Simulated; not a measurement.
# Band structure of 1T-BiSBr monolayer

1T-BiSBr monolayer, a = 4.048 Å in the plane. The bands below were taken from a PBE calculation by the program (a plane-wave cutoff of 420 eV and 12 × 12 × 1 k-points). Zero is the top of the valence band.

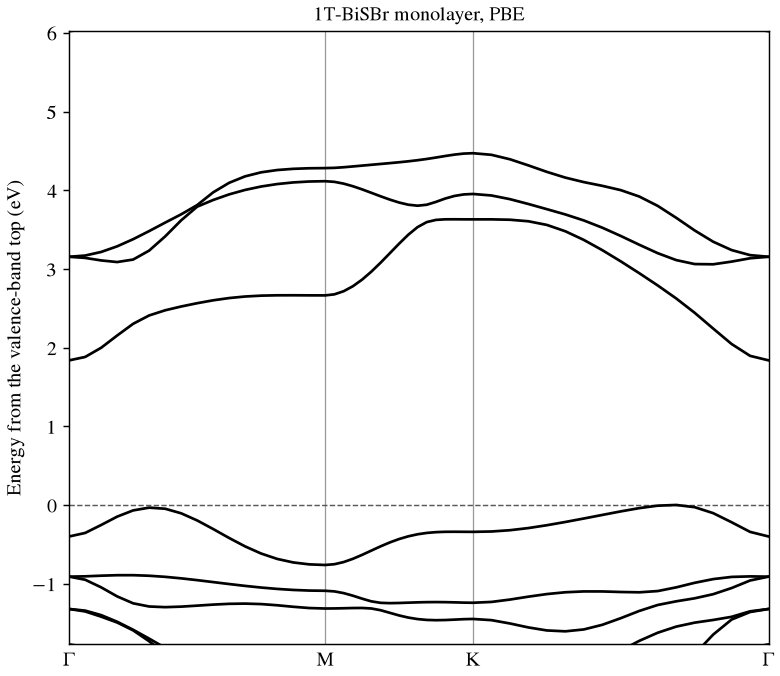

**Where on the path is the highest filled state?** Between Γ and K (about 31 % of the way from Γ).

**Where does the lowest empty state lie?** At Γ.

**Is the gap on this path direct, and how large is it?** Indirect, 1.84 eV; the smallest vertical gap is 2.24 eV.

PBE as a rule gives too small a gap, so the measured one is probably larger. Spin–orbit coupling is left out.

The run (SCF, bands and DOS, PBE-D3(BJ), BiSBr, 3 atoms, k-mesh 12×12×1, cutoff 420 eV) took 10 s on 2 threads of Intel Xeon Platinum 8259CL at 2.50GHz (Skylake/Cascade Lake), shared host.
